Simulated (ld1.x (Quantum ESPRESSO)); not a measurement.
# An ultrasoft potential for lutetium, from input to tests

Task: generate the file, and judge it by its errors in other configurations, its logarithmic derivatives, its ghosts and its cutoff.

The numbers are computed with ld1.x (Quantum ESPRESSO) 7.5 (PBEsol, scalar-relativistic, spin-unpolarised reference atom).

### Step 1. Settings

Typed settings, in words:

```
element                 : lutetium (Lu, Z = 71)
type                    : ultrasoft
frozen core             : [Kr] 4d10
valence charge          : 25
reference configuration : 4f14 5s2 5p6 5d1 6s2 6p0
partial waves           : 5s (bound): rcut 1.80, rcutus 2.30 bohr; 6s (bound): rcut 1.80, rcutus 2.30 bohr; 5p (bound): rcut 2.00, rcutus 2.75 bohr; 6p (bound, empty): rcut 2.00, rcutus 2.75 bohr; 5d (bound): rcut 2.40, rcutus 3.00 bohr; 5d channel at 0.35 Ry: rcut 2.40, rcutus 3.00 bohr; 4f (bound): rcut 0.95, rcutus 1.05 bohr; 4f channel at 4.5 Ry: rcut 0.95, rcutus 1.05 bohr
local potential         : all-electron potential smoothed inside 0.85 bohr (lloc = -1)
core correction         : not asked for
augmentation charge     : PSQ, radius 0.85 bohr
```

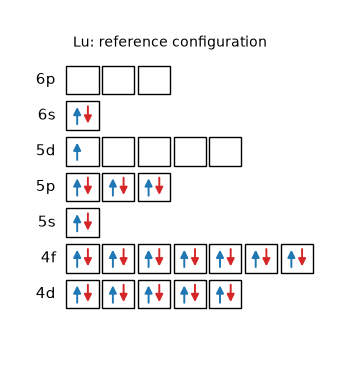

The outer shells as boxes. The arrows follow Hund's rule for the drawing; the calculation itself is spin-unpolarised.

An earlier all-electron run gives the scale for the radii.

All-electron outer shells of the reference configuration (PBEsol, scalar-relativistic, ld1.x):

```csv
shell,level (eV),outermost node (bohr),outermost maximum (bohr)
4p,-357.81,0.25,0.47
4d,-191.76,0.23,0.48
5s,-61.09,0.57,1.04
5p,-31.68,0.61,1.19
4f,-9.65,–,0.47
6s,-4.67,1.41,3.04
5d,-1.77,0.68,1.84
6p,-1.32,1.73,4.26
```

### Step 2. Generating the potential

The input, Lu.in:

```
 &input
   title='Lu', zed=71., rel=1, dft='PBESOL', iswitch=3,
   config='[Xe] 4f14 5d1 6s2 6p0',
   nld=4, rlderiv=3.25, eminld=-6.0, emaxld=5.0, deld=0.02
 /
 &inputp
   pseudotype=3, tm=.true., lloc=-1, rcloc=0.85,
   nlcc=.false.,
   which_augfun='PSQ', rmatch_augfun=0.85,
   file_pseudopw='Lu.UPF', file_wfcaegen='ae.wfc', file_wfcncgen='nc.wfc', file_beta='beta', file_chi='chi', file_wfcusgen='us.wfc'
 /
8
5S  1  0   2.00   0.00  1.80  2.30  0.0
6S  2  0   2.00   0.00  1.80  2.30  0.0
5P  2  1   6.00   0.00  2.00  2.75  0.0
6P  3  1   0.00   0.00  2.00  2.75  0.0
5D  3  2   1.00   0.00  2.40  3.00  0.0
5D  3  2   0.00   0.35  2.40  3.00  0.0
4F  4  3  14.00   0.00  0.95  1.05  0.0
4F  4  3   0.00   4.50  0.95  1.05  0.0
 &test
   configts(1)='4f14 5s2 5p6 5d1 6s2 6p0'
 /
```

Started as:

```sh
$ ld1.x < Lu.in > Lu.out
```

What the program wrote to Lu.out (without the banner and most projector matrices):

```text
     Program LD1 v.7.5
     --------------------------- All-electron run ----------------------------

     Lu
     scalar relativistic calculation

     atomic number is 71.00
     dft =PBESOL   lsd =0 sic =0 latt =0  beta=0.20 tr2=1.0E-14
     Exchange-correlation= PBESOL
                           (   1   4  10   8   0   0   0)
     mesh =1271 r(mesh) = 100.71756 a.u. xmin = -7.00 dx = 0.01250
     1 Ry =  13.60569312 eV, c = 137.03599908

     n l     nl                  e(Ry)          e(Ha)          e(eV)
     1 0     1S 1( 2.00)     -4646.7559     -2323.3779    -63222.3348
     2 0     2S 1( 2.00)      -791.0084      -395.5042    -10762.2176
     2 1     2P 1( 6.00)      -695.9169      -347.9585     -9468.4322
     3 0     3S 1( 2.00)      -179.2431       -89.6216     -2438.7273
     3 1     3P 1( 6.00)      -150.7136       -75.3568     -2050.5628
     4 0     4S 1( 2.00)       -35.6600       -17.8300      -485.1794
     4 1     4P 1( 6.00)       -26.2987       -13.1493      -357.8118
     3 2     3D 1(10.00)      -116.4633       -58.2317     -1584.5642
     5 0     5S 1( 2.00)        -4.4897        -2.2448       -61.0853
     5 1     5P 1( 6.00)        -2.3283        -1.1642       -31.6787
     4 2     4D 1(10.00)       -14.0943        -7.0472      -191.7629
     4 3     4F 1(14.00)        -0.7094        -0.3547        -9.6518
     5 2     5D 1( 1.00)        -0.1299        -0.0650        -1.7675
     6 0     6S 1( 2.00)        -0.3436        -0.1718        -4.6756
     6 1     6P 1( 0.00)        -0.0970        -0.0485        -1.3193

     final scf error:  1.9E-15 reached in  34 iterations

     Etot =  -29117.769752 Ry,  -14558.884876 Ha, -396167.439666 eV

     Ekin =   31818.618912 Ry,   15909.309456 Ha,  432914.364518 eV
     Encl =  -71767.991384 Ry,  -35883.995692 Ha, -976453.266828 eV
     Eh   =   11422.952952 Ry,    5711.476476 Ha,  155417.192423 eV
     Exc  =    -591.350232 Ry,    -295.675116 Ha,   -8045.729779 eV

     normalization and overlap integrals

     s(1S/1S) =  1.000000  <r> =   0.0193  <r2> =    0.0005  r(max) =   0.0121
     s(2S/2S) =  1.000000  <r> =   0.0818  <r2> =    0.0079  r(max) =   0.0689
     s(2P/2P) =  1.000000  <r> =   0.0729  <r2> =    0.0065  r(max) =   0.0564
     s(3S/3S) =  1.000000  <r> =   0.2127  <r2> =    0.0517  r(max) =   0.1969
     s(3P/3P) =  1.000000  <r> =   0.2124  <r2> =    0.0523  r(max) =   0.1920
     s(4S/4S) =  1.000000  <r> =   0.4780  <r2> =    0.2581  r(max) =   0.4437
     s(4P/4P) =  1.000000  <r> =   0.5080  <r2> =    0.2937  r(max) =   0.4664
     s(3D/3D) =  1.000000  <r> =   0.1925  <r2> =    0.0435  r(max) =   0.1572
     s(5S/5S) =  1.000000  <r> =   1.1709  <r2> =    1.5449  r(max) =   1.0380
     s(5P/5P) =  1.000000  <r> =   1.3946  <r2> =    2.2185  r(max) =   1.1910
     s(4D/4D) =  1.000000  <r> =   0.5477  <r2> =    0.3483  r(max) =   0.4782
     s(4F/4F) =  1.000000  <r> =   0.7247  <r2> =    0.7013  r(max) =   0.4664
     s(5D/5D) =  1.000000  <r> =   2.9076  <r2> =   10.8458  r(max) =   1.8447
     s(6S/6S) =  1.000000  <r> =   3.6304  <r2> =   15.0329  r(max) =   3.0414
     s(6P/6P) =  1.000000  <r> =   5.3330  <r2> =   33.1609  r(max) =   4.2623

     ------------------------ End of All-electron run ------------------------

     --------------------- Generating US pseudopotential ---------------------

      Generating local potential from pseudized AE potential:
      Matching radius rcloc =   0.8500

      Local pseudo, rcloc= 0.850 Estimated cut-off energy=    34.36 Ry
      Wfc-us  5S rcutus= 2.310  Estimated cut-off energy=    10.84 Ry
      Wfc-us  6S rcutus= 2.310  Estimated cut-off energy=    22.11 Ry
      Wfc-us  5P rcutus= 2.752  Estimated cut-off energy=    11.66 Ry
      Wfc-us  6P rcutus= 2.752  Estimated cut-off energy=    21.91 Ry
      Wfc-us  5D rcutus= 2.966  Estimated cut-off energy=    12.96 Ry
      Wfc-us  5D rcutus= 2.966  Estimated cut-off energy=    16.81 Ry
      Wfc-us  4F rcutus= 1.038  Estimated cut-off energy=   147.15 Ry
      Wfc-us  4F rcutus= 1.038  Estimated cut-off energy=   249.10 Ry

     Q pseudized with Bessel functions
     Expected ecutrho=     831.9427 due to l1=  3   l2=  3

     ------------------- End of pseudopotential generation -------------------

     [... the all-electron block is printed once more ...]


     Computing logarithmic derivative in   3.25792
     Computing logarithmic derivative in   3.25792
     Computing the partial wave expansion
     R is outside the sphere for l=    0 j= 0.00
     R is outside the sphere for l=    0 j= 0.00
     R is outside the sphere for l=    1 j= 0.00
     R is outside the sphere for l=    1 j= 0.00
     R is outside the sphere for l=    2 j= 0.00
     R is outside the sphere for l=    2 j= 0.00
     R is outside the sphere for l=    3 j= 0.00
     R is outside the sphere for l=    3 j= 0.00

     ---------------------- Testing the pseudopotential ----------------------

     Lu
     scalar relativistic calculation

     atomic number is 71.00   valence charge is 25.00
     dft =PBESOL   lsd =0 sic =0 latt =0  beta=0.20 tr2=1.0E-14
     mesh =1271 r(mesh) = 100.71756 xmin = -7.00 dx = 0.01250

     n l     nl             e AE (Ry)        e PS (Ry)    De AE-PS (Ry)
     4 3     4F   1(14.00)       -0.70939       -0.70937       -0.00003
     1 0     5S   1( 2.00)       -4.48969       -4.48967       -0.00002
     2 1     5P   1( 6.00)       -2.32834       -2.32832       -0.00002
     3 2     5D   1( 1.00)       -0.12991       -0.12990       -0.00001
     2 0     6S   1( 2.00)       -0.34365       -0.34365       -0.00000
     3 1     6P   1( 0.00)       -0.09697       -0.09697       -0.00000

     eps = 7.5E-15  iter =  7

     Etot =  -29117.769752 Ry,  -14558.884876 Ha, -396167.439666 eV
     Etotps =  -557.439844 Ry,    -278.719922 Ha,   -7584.355446 eV

     Ekin =     177.824393 Ry,      88.912196 Ha,    2419.424118 eV
     Encl =   -1624.866503 Ry,    -812.433251 Ha,  -22107.435001 eV
     Ehrt =     538.815550 Ry,     269.407775 Ha,    7330.959027 eV
     Ecxc =     -47.975784 Ry,     -23.987892 Ha,    -652.743788 eV
     Epseu=     398.762500 Ry,     199.381250 Ha,    5425.440197 eV

     ---------------------- End of pseudopotential test ----------------------
```

Run time: 3.1 s. Hardware: 1 thread of Neoverse-V1, shared host. This counts the later configuration tests of the new file too.

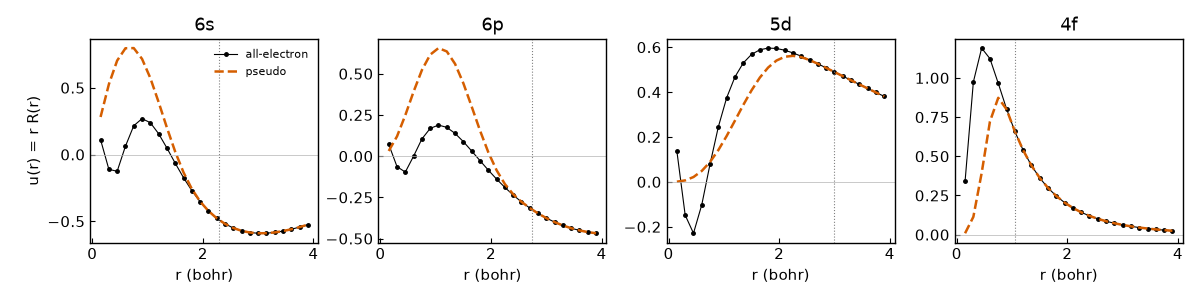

Bound waves of the atom and their pseudo partners (6s, 6p, 5d, 4f), with the matching radii dotted. The curves join 26 sampled radii, too few to resolve the innermost nodes.

### Step 3. Transferability test

The input, Lu.test.in:

```
 &input
   title='Lu', zed=71., rel=1, dft='PBESOL', iswitch=2,
   config='[Xe] 4f14 5d1 6s2 6p0'
 /
 &test
   file_pseudo='Lu.UPF', nconf=8,
   configts(1)='4f14 5s2 5p6 5d1 6s2 6p0',
   configts(2)='4f14 5s2 5p6 5d1 6s1 6p0',
   configts(3)='4f14 5s2 5p6 5d1 6s0 6p0',
   configts(4)='4f14 5s2 5p6 5d0 6s0 6p0',
   configts(5)='4f14 5s2 5p5 5d1 6s2 6p0',
   configts(6)='4f14 5s2 5p6 5d1 6s0 6p1',
   configts(7)='4f14 5s2 5p6 5d1 6s1 6p1',
   configts(8)='4f13 5s2 5p6 5d2 6s1 6p0'
 /
```

Started as:

```sh
$ ld1.x < Lu.test.in > Lu.test.out
```

Lu.test.out, the pseudopotential blocks, each with the warnings that came before it:

```text
     ---------------------- Testing the pseudopotential ----------------------

     Lu
     scalar relativistic calculation

     atomic number is 71.00   valence charge is 25.00
     dft =PBESOL   lsd =0 sic =0 latt =0  beta=0.20 tr2=1.0E-14
     mesh =1271 r(mesh) = 100.71756 xmin = -7.00 dx = 0.01250

     n l     nl             e AE (Ry)        e PS (Ry)    De AE-PS (Ry)
     4 3     4F   1(14.00)       -0.70939       -0.70937       -0.00003
     1 0     5S   1( 2.00)       -4.48969       -4.48967       -0.00002
     2 1     5P   1( 6.00)       -2.32834       -2.32832       -0.00002
     3 2     5D   1( 1.00)       -0.12991       -0.12990       -0.00001
     2 0     6S   1( 2.00)       -0.34365       -0.34365       -0.00000
     3 1     6P   1( 0.00)       -0.09697       -0.09697       -0.00000

     eps = 7.9E-15  iter =  7

     Etot =  -29117.769752 Ry,  -14558.884876 Ha, -396167.439666 eV
     Etotps =  -557.439844 Ry,    -278.719922 Ha,   -7584.355448 eV

     Ekin =     177.824393 Ry,      88.912196 Ha,    2419.424116 eV
     Encl =   -1624.866503 Ry,    -812.433251 Ha,  -22107.435002 eV
     Ehrt =     538.815550 Ry,     269.407775 Ha,    7330.959028 eV
     Ecxc =     -47.975784 Ry,     -23.987892 Ha,    -652.743789 eV
     Epseu=     398.762500 Ry,     199.381250 Ha,    5425.440198 eV

     ---------------------- End of pseudopotential test ----------------------

     ---------------------- Testing the pseudopotential ----------------------

     Lu
     [...]
     n l     nl             e AE (Ry)        e PS (Ry)    De AE-PS (Ry)
     4 3     4F   1(14.00)       -1.20411       -1.20540        0.00130
     1 0     5S   1( 2.00)       -4.98515       -4.98655        0.00140
     2 1     5P   1( 6.00)       -2.82377       -2.82378        0.00001
     3 2     5D   1( 1.00)       -0.58079       -0.58110        0.00031
     2 0     6S   1( 1.00)       -0.75168       -0.75182        0.00014
     3 1     6P   1( 0.00)       -0.44006       -0.43801       -0.00205

     eps = 3.7E-15  iter = 15

     Etot =  -29117.226674 Ry,  -14558.613337 Ha, -396160.050714 eV
     Etotps =  -556.896496 Ry,    -278.448248 Ha,   -7576.962824 eV
     dEtot_ae =       0.543078 Ry
     dEtot_ps =       0.543348 Ry,   Delta E=      -0.000270 Ry

     [...]
     ---------------------- End of pseudopotential test ----------------------

     ---------------------- Testing the pseudopotential ----------------------

     Lu
     [...]
     n l     nl             e AE (Ry)        e PS (Ry)    De AE-PS (Ry)
     4 3     4F   1(14.00)       -1.78859       -1.79244        0.00385
     1 0     5S   1( 2.00)       -5.57150       -5.57463        0.00313
     2 1     5P   1( 6.00)       -3.40712       -3.40821        0.00109
     3 2     5D   1( 1.00)       -1.10342       -1.10431        0.00088
     2 0     6S   1( 0.00)       -1.19811       -1.19786       -0.00025
     3 1     6P   1( 0.00)       -0.82259       -0.80596       -0.01662  !

     eps = 6.9E-15  iter = 13

     Etot =  -29116.254984 Ry,  -14558.127492 Ha, -396146.830207 eV
     Etotps =  -555.924438 Ry,    -277.962219 Ha,   -7563.737309 eV
     dEtot_ae =       1.514767 Ry
     dEtot_ps =       1.515405 Ry,   Delta E=      -0.000638 Ry

     [...]
     ---------------------- End of pseudopotential test ----------------------

     Warning: n=2, l=1 expected 0 nodes, found 1
     ---------------------- Testing the pseudopotential ----------------------

     Lu
     [...]
     n l     nl             e AE (Ry)        e PS (Ry)    De AE-PS (Ry)
     4 3     4F   1(14.00)       -2.66486       -2.69727        0.03242  !
     1 0     5S   1( 2.00)       -6.45114       -6.47254        0.02140  !
     2 1     5P   1( 6.00)       -4.26410       -4.28803        0.02393  !
     3 2     5D   1( 0.00)       -1.84020       -1.85307        0.01287  !
     2 0     6S   1( 0.00)       -1.78754       -1.78884        0.00130
     3 1     6P   1( 0.00)       -1.32074       -1.22756       -0.09319  !

     eps = 1.2E-16  iter = 11

     Etot =  -29114.792117 Ry,  -14557.396059 Ha, -396126.926885 eV
     Etotps =  -554.455356 Ry,    -277.227678 Ha,   -7543.749420 eV
     dEtot_ae =       2.977634 Ry
     dEtot_ps =       2.984488 Ry,   Delta E=      -0.006854 Ry

     [...]
     ---------------------- End of pseudopotential test ----------------------

     Warning: n=1, l=0 expected 0 nodes, found 1
     ---------------------- Testing the pseudopotential ----------------------

     Lu
     [...]
     n l     nl             e AE (Ry)        e PS (Ry)    De AE-PS (Ry)
     4 3     4F   1(14.00)       -1.60213       -1.63801        0.03588  !
     1 0     5S   1( 2.00)       -5.36147       -5.37466        0.01319  !
     2 1     5P   1( 5.00)       -3.15959       -3.20330        0.04371  !
     3 2     5D   1( 1.00)       -0.77912       -0.79379        0.01466  !
     2 0     6S   1( 2.00)       -0.86048       -0.86236        0.00188
     3 1     6P   1( 0.00)       -0.50381       -0.47769       -0.02612  !

     eps = 1.8E-15  iter = 16

     Etot =  -29115.044388 Ry,  -14557.522194 Ha, -396130.359212 eV
     Etotps =  -554.689849 Ry,    -277.344925 Ha,   -7546.939869 eV
     dEtot_ae =       2.725363 Ry
     dEtot_ps =       2.749994 Ry,   Delta E=      -0.024631 Ry

     [...]
     ---------------------- End of pseudopotential test ----------------------

     ---------------------- Testing the pseudopotential ----------------------

     Lu
     [...]
     n l     nl             e AE (Ry)        e PS (Ry)    De AE-PS (Ry)
     4 3     4F   1(14.00)       -1.31178       -1.34433        0.03255  !
     1 0     5S   1( 2.00)       -5.09466       -5.12656        0.03190  !
     2 1     5P   1( 6.00)       -2.93124       -2.95796        0.02672  !
     3 2     5D   1( 1.00)       -0.66151       -0.67794        0.01643  !
     2 0     6S   1( 0.00)       -0.81063       -0.81983        0.00920  !
     3 1     6P   1( 1.00)       -0.49526       -0.49666        0.00140

     eps = 4.1E-15  iter = 23

     Etot =  -29116.913197 Ry,  -14558.456599 Ha, -396155.785653 eV
     Etotps =  -556.578337 Ry,    -278.289168 Ha,   -7572.634046 eV
     dEtot_ae =       0.856554 Ry
     dEtot_ps =       0.861507 Ry,   Delta E=      -0.004953 Ry

     [...]
     ---------------------- End of pseudopotential test ----------------------

     ---------------------- Testing the pseudopotential ----------------------

     Lu
     [...]
     n l     nl             e AE (Ry)        e PS (Ry)    De AE-PS (Ry)
     4 3     4F   1(14.00)       -0.81723       -0.82343        0.00619  !
     1 0     5S   1( 2.00)       -4.59885       -4.60467        0.00582  !
     2 1     5P   1( 6.00)       -2.43662       -2.44127        0.00465
     3 2     5D   1( 1.00)       -0.21088       -0.21325        0.00237
     2 0     6S   1( 1.00)       -0.40573       -0.40693        0.00119
     3 1     6P   1( 1.00)       -0.14562       -0.14596        0.00034

     eps = 2.7E-15  iter = 16

     Etot =  -29117.516330 Ry,  -14558.758165 Ha, -396163.991689 eV
     Etotps =  -557.186066 Ry,    -278.593033 Ha,   -7580.902622 eV
     dEtot_ae =       0.253422 Ry
     dEtot_ps =       0.253778 Ry,   Delta E=      -0.000356 Ry

     [...]
     ---------------------- End of pseudopotential test ----------------------

     ---------------------- Testing the pseudopotential ----------------------

     Lu
     [...]
     n l     nl             e AE (Ry)        e PS (Ry)    De AE-PS (Ry)
     4 3     4F   1(13.00)       -1.74294       -1.82153        0.07859  !
     1 0     5S   1( 2.00)       -5.29953       -5.36009        0.06056  !
     2 1     5P   1( 6.00)       -3.07172       -3.09598        0.02427  !
     3 2     5D   1( 2.00)       -0.68536       -0.69848        0.01312  !
     2 0     6S   1( 1.00)       -0.79736       -0.79734       -0.00002
     3 1     6P   1( 0.00)       -0.46204       -0.44223       -0.01980  !

     eps = 3.5E-15  iter = 19

     Etot =  -29116.387206 Ry,  -14558.193603 Ha, -396148.629168 eV
     Etotps =  -556.028276 Ry,    -278.014138 Ha,   -7565.150085 eV
     dEtot_ae =       1.382546 Ry
     dEtot_ps =       1.411568 Ry,   Delta E=      -0.029022 Ry

     [...]
     ---------------------- End of pseudopotential test ----------------------
```

The tests as a table, with energies relative to 4f14 5s2 5p6 5d1 6s2 6p0. A star marks tests that logged a warning.

| valence configuration | charge | ΔE all-electron (eV) | error AE − PS (meV) |
| --- | --- | --- | --- |
| 4f14 5s2 5p6 5d1 6s1 6p0 | +1 | 7.389 | -3.7 |
| 4f14 5s2 5p6 5d1 6s0 6p0 | +2 | 20.609 | -8.7 |
| 4f14 5s2 5p6 5d0 6s0 6p0 * | +3 | 40.513 | -93 |
| 4f14 5s2 5p5 5d1 6s2 6p0 * | +1 | 37.080 | -335 |
| 4f14 5s2 5p6 5d1 6s0 6p1 | +1 | 11.654 | -67 |
| 4f14 5s2 5p6 5d1 6s1 6p1 | 0 | 3.448 | -4.8 |
| 4f13 5s2 5p6 5d2 6s1 6p0 | +1 | 18.810 | -395 |

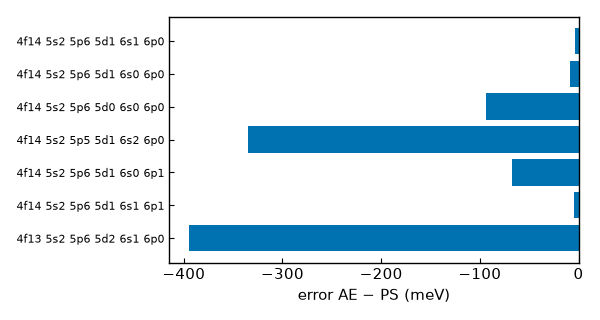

Error of the potential in each test configuration.

### Step 4. Does it scatter like the atom?

Taken from the files of the generation run. The phase is arctan(r·u′/u) with u = r·R, unwrapped, with energies in Ry. A pole is an energy at which the radial function vanishes at the test radius. The pseudo phase is shifted by a multiple of π to meet the all-electron one at the reference energy. Levels narrower than the energy grid can be missing from the poles. Left out: s, p, where the overlap operator is not positive , so their phases aren't trusted. The last column is the largest difference on the grid between −1 and +1 Ry.

| channel | radius (bohr) | reference (Ry) | poles AE | poles PS | window around the reference with phases within 0.05 rad (Ry) | largest difference near zero (rad) |
| --- | --- | --- | --- | --- | --- | --- |
| d | 3.26 | -0.13 | 0.30, 4.26 | -5.11, 0.30, 4.42 | above -5.1 | 0.000 |
| f | 3.26 | -0.71 | -0.71, 2.78 | -0.71, 2.78 | the whole range | 0.000 |

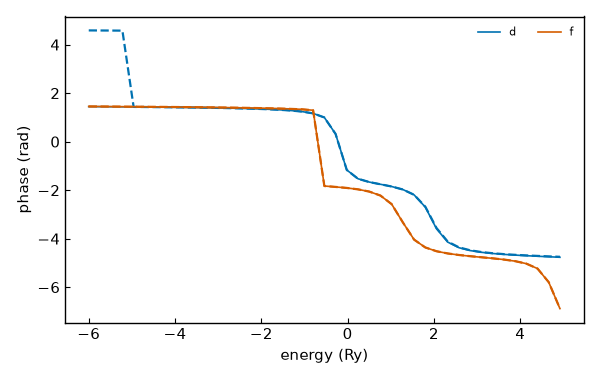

All-electron (solid) and pseudo (dashed) phases against energy.

### Step 5. Plane-wave convergence, by spherical Bessel functions

A separate test, outside the generator: the pseudo-atom's Hamiltonian at the reference potential is diagonalised in spherical Bessel functions j_l(qr) that vanish at 20 bohr, with q² up to the cutoff.

No cutoffs are read. The overlap operator is not positive in s, p (lowest eigenvalue -1.619), so the test is not defined there. Ghost test: ghost state, bound below the all-electron valence or empty levels of the same l: d at -69.5 eV (s, p not tested).

### Step 6. Outcome

| quantity | value |
| --- | --- |
| cutoffs | not determined |
| bound ghosts | d at -69.45 eV |
| largest test error (AE − PS) | -395 meV, for 4f13 5s2 5p6 5d2 6s1 6p0 |
| largest phase difference near zero energy, channels read | 0.000 rad |
| lowest eigenvalue of the overlap (Bessel basis) | -1.619 (p) |
| density cutoff estimated by the generator | 832 Ry |

**Reading.** A bound ghost (d) makes it unfit for use: electrons can fall into a state that the atom doesn't have. The overlap operator is not positive definite in s, p, so a plane-wave run would break down once the basis is large enough. The worst unpolarised test, 4f13 5s2 5p6 5d2 6s1 6p0, is off by 395 meV on 18.8 eV; by total energies transferability rates as poor. No cutoffs are read. Near zero energy the phases of the channels with partial waves that could be evaluated agree within 0.001 rad. The pseudo curves have a pole with no partner nearby in the atom's: d at -5.11 Ry.
